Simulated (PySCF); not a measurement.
# MoO4 (SMILES [O]=[Mo-2](=[O])(=[O])=[O]) (charge −2): what the fields show

```xyz
5

Mo    0.0146   -0.0221   -0.0125
O     0.0273   -0.0409    1.7533
O     1.6754   -0.0433   -0.6121
O    -0.7979    1.4403   -0.5800
O    -0.8447   -1.4445   -0.6108
```

Geometry: PBE0-D3(BJ)/def2-SVP.

The calculation used PBE0/pcSseg-1 Mo:x2c-TZVPall-2c, SCF density, gas phase, X2C in PySCF.

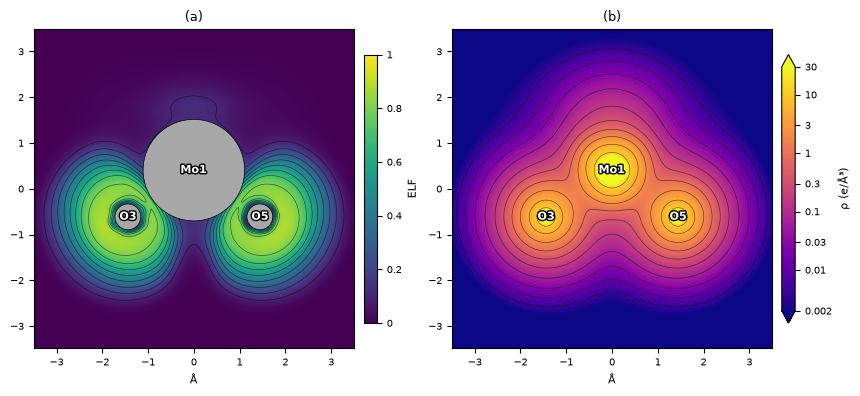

Figure 1. (a) ELF; (b) electron density on the plane of atoms O3, Mo1 and O5. Grey discs cover the atomic cores in the ELF map.

Q: Describe what can be read from this map.

A: Atoms in the plane: Mo and O. Mo–O (1.77 Å): the density is about 1.6 e/Å³ at the midpoint; the ELF peaks at about 0.80 in the valence shell of O, 0.5 Å from its nucleus, and drops to about 0.35 between the two atoms.

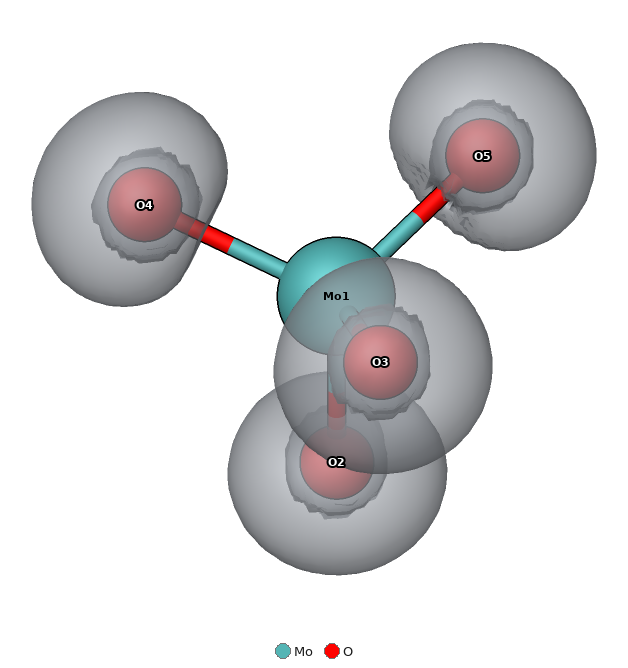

Figure 2. Isosurface of the ELF at 0.75 (grey), seen across its widest extent. Core shells and regions of very low density are left out.

Q: Identify the bonds, lone pairs and shells in this picture.

A: The ELF exceeds this value in four regions wrapped around O (the valence shell of each).

The PBE0/pcSseg-1 Mo:x2c-TZVPall-2c NMR shielding run behind this (5 atoms in its input) took 55 s of wall time on one thread of Intel Xeon 6975P-C, with a peak memory of 1 GiB. The host was shared with other jobs, which can slow a run.
